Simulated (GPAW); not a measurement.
# H2 in line between two Ti chains: current against bias, fitted and tested on a withheld row

System: H2 in line between two Ti chains, 14 Ti and 2 H in the cell. Cell as run: a = 9.000, b = 9.000, c = 33.451 Å, angles 90.0, 90.0, 90.0°, 16 atoms. From the study “Settings that the conductance of H2 in line between two Ti chains needs”.

Method: GPAW LCAO, PAW setups; Landauer transmission from Green's functions with principal layers (ASE), zero bias; GPAW LCAO, PAW setups; Landauer transmission from Green's functions with principal layers (ASE), zero bias (GPAW 26.7.0). Settings shared by all rows: DZP basis, PBE, grid spacing 0.2 Å, smearing width 0.1 eV, energies (-2, 2, 0.05) eV, broadening 0.0001 eV, 1×1×3 SCF mesh, 10 k-points along the leads, period 11.5 Å, temperature 300 K. The geometry was built from estimated bond lengths and not relaxed, so the numbers describe this model structure. The run had no spin polarisation, so a magnetic state, which chains and small molecules with open shells often have, wasn't tested. The currents use the zero-bias T(E) throughout, which holds only while the bias is small against the distance to the nearest feature.

Current through one cell, from the zero-bias transmission. not self-consistent under bias; the bias window is split evenly.

Results; the value marked ? is withheld:

| bias (V) | current (μA) |
| --- | --- |
| 0.1 | 15.5 |
| 0.2 | 30.9 |
| 0.5 | ? |
| 1 | 150.7 |
| 1.5 | 217.9 |
| 2 | 269.4 |

Q: Fit the rows given and predict the current at bias = 0.5 V.

**Law.** With a transmission fixed at zero bias and a window split evenly, the current is odd in the bias: the first term is the conductance and the next ones follow the change of the transmission across the window. In symbols, I = c1 V + c3 V³ + c5 V⁵, with current in μA.

**Fit.** Least squares on 5 rows gives c1 = 154.018, c3 = -2.7088 and c5 = -0.52997.

| bias (V) | computed | fit | computed − fit |
| --- | --- | --- | --- |
| 0.1 | 15.5 | 15.40 | 0.10 |
| 0.2 | 30.9 | 30.78 | 0.12 |
| 1 | 150.7 | 150.78 | -0.08 |
| 1.5 | 217.9 | 217.86 | 0.04 |
| 2 | 269.4 | 269.41 | -0.01 |

In this fit the linear term is a conductance of 1.99 G₀ (G₀ = 77.48 μS).

**Prediction.** At bias = 0.5 V the law predicts 76.65 μA. The computed value is 77.2 μA, 0.55 above the prediction (0.7 % of it). The row lies between fitted rows, so this is an interpolation. The miss is 6.8 times the rms residual of the fit, 0.08.

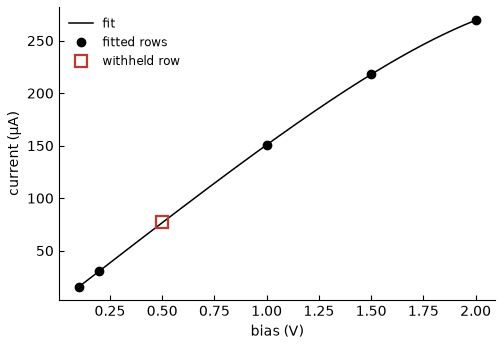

The rows, the fitted law and the withheld row.

Cost of the run (GPAW, transmission, PBE, LCAO, Ti7H, 16 atoms, k-mesh 1×1×3, basis dzp, transverse mesh 1×1): 2.8 min of wall time on 2 threads of Intel Xeon 6975P-C (Granite Rapids), shared host.

[Hosts, paths, dates, database ids (printed as entryN), source tags and the programs' standing remarks are cut or masked in the printed files.]
